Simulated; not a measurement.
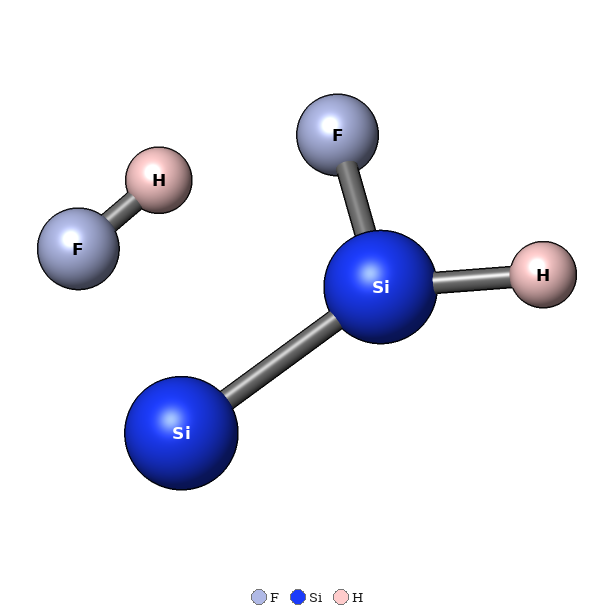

The geometry was computed by an optimisation with PBE0-D4/def2-TZVP. No frequency run is at hand to confirm it as a minimum. Level of theory: RKS PBE0-D4/def2-TZVPP.

Predict the main results.

The species is F2H2Si2.
- HOMO energy (Kohn–Sham orbital): −5.65 eV
- LUMO energy (Kohn–Sham orbital): −2.61 eV
- HOMO–LUMO gap: 3.04 eV

Cost: the PBE0-D4/def2-TZVPP run behind this (6 atoms in its input) took 2.7 s of wall time on 2 threads of Arm Neoverse V2. The host was shared, so the time is rough. The program was a development build.
